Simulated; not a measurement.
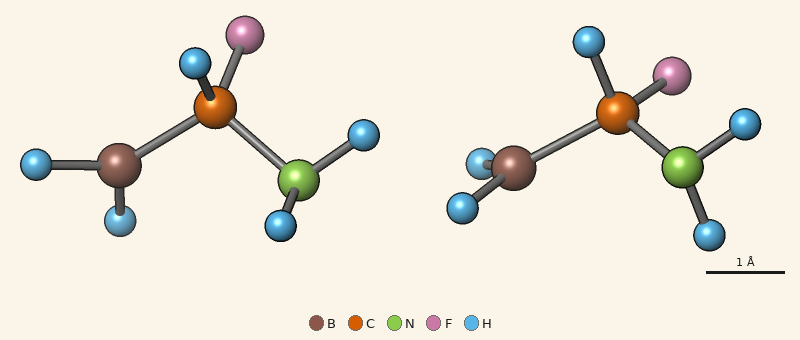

Two geometries of CH5BFN, drawn at one scale. One is the start of a relaxation, the other its converged end. Style: ball-and-stick. Shown at a tilt.

Method: RKS B3LYP/def2-SVP. Settings: no spin polarisation; force threshold 0.015 eV/Å; at most 40 steps.

### Which of the two is the end point?

The right one is the relaxed one. The run was meant to prepare an end point of a later path (torsion) calculation, from a guessed geometry; whether the relaxed structure still is that end point isn't judged here. An H atom moves most after the best rigid fit: 0.89 Å. By element the largest moves are H 0.89 Å, F 0.69 Å, N 0.68 Å, C 0.09 Å, B 0.08 Å. Some distances before and after: H–N 1.110 → 1.019 Å, C–F 1.355 → 1.417 Å, H–N 1.070 → 1.020 Å, B–C 1.527 → 1.572 Å. Among the angles between lasting bonds that change: B–C–H 108.6° → 101.8°, B–C–N 109.6° → 116.3°, H–B–H 114.2° → 120.5°. Among other motions, groups turn about B–C by about 75°. After 31 accepted moves (39 points after the start) the energy has fallen by 17.5 kcal/mol. The largest force component goes from 2.5 to 0.011 eV/Å. The line search rejected the trial steps at points 7, 9, 14, 17, 24, 28, 33, 38 of the run, counted from 0. The run took of the order of 2.3 core-minutes on a shared host.
